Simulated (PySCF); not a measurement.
ZnN₂H₆ (charge +2): geometry relaxation

The run: geometry relaxation of ZnN₂H₆, charge +2. Method and program: PBE0-D3(BJ)/def2-SVPD geometry optimisation, gas phase (PySCF 2.14.0).

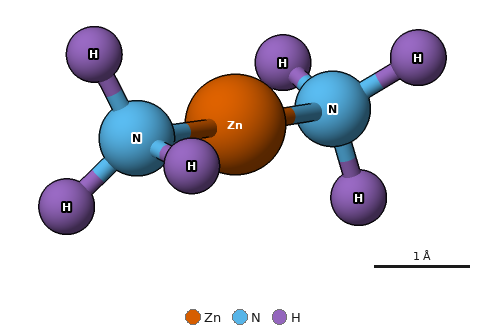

*The input geometry (ball-and-stick view, seen at a tilt). Sticks mark near contacts.*

Bond lengths as drawn: H–N 1.02 to 1.06 Å and N–Zn 1.98 to 2.03 Å.

Input file
```
{"job": {"xc": "PBE0", "basis": "def2-SVPD", "d3": "d3bj", "grid": 2, "kind": "geom", "shake": 0.01}, "charge": 2, "multiplicity": 1, "parts": [{"atoms": "0-0", "charge": 2, "multiplicity": 1}, {"atoms": "1-4", "charge": 0, "multiplicity": 1}, {"atoms": "5-8", "charge": 0, "multiplicity": 1}]}
Zn    -0.594593    -0.307339    -0.991518
N     -0.437115    -2.279119    -1.015497
H      0.475752    -2.601263    -0.688488
H     -0.515314    -2.676603    -1.965175
H     -1.133019    -2.759546    -0.424435
N     -0.805800     1.716447    -0.983802
H     -1.773303     2.023557    -1.105466
H     -0.243254     2.181825    -1.738258
H     -0.479890     2.144718    -0.073917
```

The first line tells a small driver script what to run in PySCF; the rest is the geometry in Å.

Run as:
```bash
OMP_NUM_THREADS=1 python <driver script> task.json out
```

What the program printed
```
step   0  E = -1891.20452434  max force = 0.022978
step   1  E = -1891.20650494  max force = 0.016578
step   2  E = -1891.20763616  max force = 0.002979
step   3  E = -1891.20769665  max force = 0.000940
step   4  E = -1891.20771575  max force = 0.000556
step   5  E = -1891.20772484  max force = 0.000577
step   6  E = -1891.20773516  max force = 0.000555
step   7  E = -1891.20773718  max force = 0.000206
optimisation converged
```

Trajectory as extended XYZ (Å, eV, eV/Å), 8 frames, from step=0 to step=7
```
9
Properties=species:S:1:pos:R:3:forces:R:3 step=0 energy=-51462.29635
Zn   -0.5946   -0.3073   -0.9915   -0.1456   0.5600  -0.0139
N    -0.4371   -2.2791   -1.0155   -0.1412   0.4340  -0.2048
H     0.4758   -2.6013   -0.6885    0.3096  -0.0817   0.2258
H    -0.5153   -2.6766   -1.9652   -0.1816   0.0321   0.1100
H    -1.1330   -2.7595   -0.4244    0.0222   0.0288  -0.1294
N    -0.8058    1.7165   -0.9838    1.1816  -0.3141   0.4364
H    -1.7733    2.0236   -1.1055   -0.2576   0.0733  -0.0789
H    -0.2432    2.1818   -1.7383   -0.4724  -0.3304   0.5903
H    -0.4799    2.1447   -0.0739   -0.3149  -0.4021  -0.9355
9
Properties=species:S:1:pos:R:3:forces:R:3 step=1 energy=-51462.35025
Zn   -0.6669   -0.2726   -1.0209    0.0788  -0.6032  -0.0017
N    -0.4513   -2.1788   -1.0261    0.0346  -0.3916  -0.0084
H     0.4716   -2.4821   -0.6783   -0.0382   0.0131  -0.0116
H    -0.5402   -2.6056   -1.9605    0.0150   0.0362  -0.0152
H    -1.1379   -2.6804   -0.4427    0.0039   0.0429   0.0229
N    -0.7741    1.6045   -0.9720   -0.3566   0.8525  -0.1245
H    -1.7343    1.9687   -1.0936    0.0861  -0.0510   0.0184
H    -0.2244    2.0750   -1.7030    0.0885   0.0243  -0.0872
H    -0.4489    2.0141   -0.0895    0.0880   0.0767   0.2071
9
Properties=species:S:1:pos:R:3:forces:R:3 step=2 energy=-51462.38103
Zn   -0.6587   -0.2939   -1.0187    0.0319   0.1532   0.0196
N    -0.4471   -2.2199   -1.0270    0.0003  -0.1364  -0.0123
H     0.4735   -2.5272   -0.6796   -0.0048   0.0188   0.0002
H    -0.5370   -2.6414   -1.9636   -0.0024   0.0330   0.0003
H    -1.1362   -2.7153   -0.4417   -0.0040   0.0353   0.0027
N    -0.7803    1.6500   -0.9719   -0.0446   0.1079   0.0031
H    -1.7402    2.0085   -1.0936    0.0246  -0.0663   0.0041
H    -0.2275    2.1190   -1.7059    0.0009  -0.0733   0.0167
H    -0.4529    2.0631   -0.0846   -0.0019  -0.0722  -0.0344
9
Properties=species:S:1:pos:R:3:forces:R:3 step=3 energy=-51462.38268
Zn   -0.6531   -0.2886   -1.0160    0.0348   0.0315   0.0156
N    -0.4467   -2.2187   -1.0270   -0.0039  -0.0484  -0.0073
H     0.4731   -2.5281   -0.6799   -0.0031   0.0083  -0.0001
H    -0.5384   -2.6356   -1.9651   -0.0045   0.0148   0.0019
H    -1.1384   -2.7092   -0.4413   -0.0034   0.0162  -0.0023
N    -0.7808    1.6498   -0.9717   -0.0257   0.0389  -0.0036
H    -1.7423    2.0006   -1.0940    0.0037  -0.0189  -0.0004
H    -0.2268    2.1133   -1.7070    0.0010  -0.0220   0.0007
H    -0.4529    2.0593   -0.0845    0.0010  -0.0203  -0.0045
9
Properties=species:S:1:pos:R:3:forces:R:3 step=4 energy=-51462.38320
Zn   -0.6437   -0.2859   -1.0119    0.0286  -0.0164   0.0113
N    -0.4460   -2.2184   -1.0270   -0.0070   0.0130  -0.0031
H     0.4722   -2.5324   -0.6805   -0.0004  -0.0031   0.0000
H    -0.5408   -2.6302   -1.9667   -0.0037  -0.0021  -0.0002
H    -1.1414   -2.7037   -0.4417   -0.0030  -0.0019  -0.0026
N    -0.7810    1.6501   -0.9714   -0.0069  -0.0128  -0.0034
H    -1.7446    1.9932   -1.0948   -0.0037   0.0073  -0.0016
H    -0.2273    2.1106   -1.7082   -0.0024   0.0078  -0.0036
H    -0.4538    2.0594   -0.0844   -0.0014   0.0082   0.0034
9
Properties=species:S:1:pos:R:3:forces:R:3 step=5 energy=-51462.38344
Zn   -0.6343   -0.2850   -1.0079    0.0202  -0.0219   0.0078
N    -0.4454   -2.2186   -1.0270   -0.0079   0.0297  -0.0014
H     0.4711   -2.5380   -0.6813    0.0001  -0.0064  -0.0002
H    -0.5431   -2.6269   -1.9678   -0.0020  -0.0073  -0.0005
H    -1.1439   -2.7004   -0.4426   -0.0015  -0.0076  -0.0021
N    -0.7808    1.6504   -0.9710    0.0016  -0.0284  -0.0030
H    -1.7460    1.9880   -1.0954   -0.0048   0.0123  -0.0014
H    -0.2287    2.1110   -1.7089   -0.0034   0.0147  -0.0038
H    -0.4553    2.0623   -0.0847   -0.0023   0.0148   0.0047
9
Properties=species:S:1:pos:R:3:forces:R:3 step=6 energy=-51462.38373
Zn   -0.6171   -0.2840   -1.0006    0.0042  -0.0126   0.0016
N    -0.4447   -2.2189   -1.0269   -0.0070   0.0285  -0.0001
H     0.4685   -2.5492   -0.6830    0.0014  -0.0064   0.0002
H    -0.5472   -2.6220   -1.9695    0.0008  -0.0079  -0.0009
H    -1.1481   -2.6958   -0.4446    0.0005  -0.0088  -0.0002
N    -0.7797    1.6507   -0.9703    0.0084  -0.0266  -0.0013
H    -1.7479    1.9792   -1.0963   -0.0034   0.0089  -0.0003
H    -0.2318    2.1136   -1.7098   -0.0026   0.0126  -0.0023
H    -0.4583    2.0692   -0.0856   -0.0022   0.0123   0.0034
9
Properties=species:S:1:pos:R:3:forces:R:3 step=7 energy=-51462.38378
Zn   -0.6119   -0.2840   -0.9984   -0.0004  -0.0031  -0.0001
N    -0.4448   -2.2188   -1.0270   -0.0036   0.0106  -0.0001
H     0.4674   -2.5528   -0.6837    0.0007  -0.0024   0.0002
H    -0.5485   -2.6211   -1.9699    0.0010  -0.0030  -0.0003
H    -1.1493   -2.6953   -0.4454    0.0006  -0.0036   0.0000
N    -0.7789    1.6505   -0.9700    0.0051  -0.0089  -0.0003
H    -1.7480    1.9768   -1.0964   -0.0010   0.0022   0.0003
H    -0.2329    2.1154   -1.7099   -0.0013   0.0042  -0.0005
H    -0.4593    2.0722   -0.0859   -0.0011   0.0040   0.0008
```

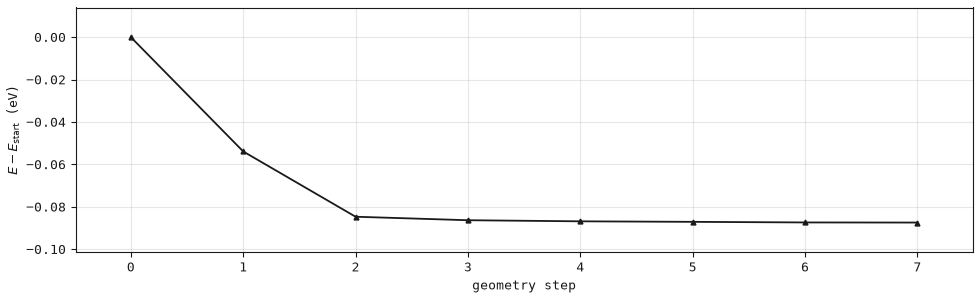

*Progress of the relaxation, step by step (steps are counted from 0).*

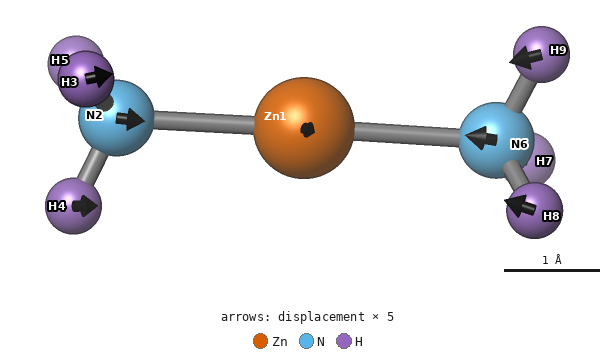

*The starting structure with the displacements as black arrows, magnified 5 times (ball-and-stick view, seen at a tilt). The two geometries are laid on each other by the best rigid fit.*

The energy falls by 0.087 eV in 7 geometry steps. Largest force component: 1.2 eV/Å at the start, 0.011 eV/Å at the end. The largest move after the best rigid fit is that of H9, 0.071 Å. By element the largest moves are H 0.071 Å, N 0.069 Å, Zn 0.030 Å. Distances before and after: Zn1–N6 2.035 → 1.942 Å, Zn1–N2 1.978 → 1.942 Å, N6–H9 1.057 → 1.030 Å, N6–H8 1.050 → 1.030 Å. (Atoms are counted from 1 in the order of the input.)

Summary

| quantity | value |
| --- | --- |
| outcome | converged |
| total energy | −1891.207737 hartree |
| point group | D3 |
| hardware | 1 CPU thread, shared host |
| wall time | 43 s |
| peak memory | 0.55 GiB |

Hardware used: one thread of Arm Neoverse V1. The machine was shared with other jobs.
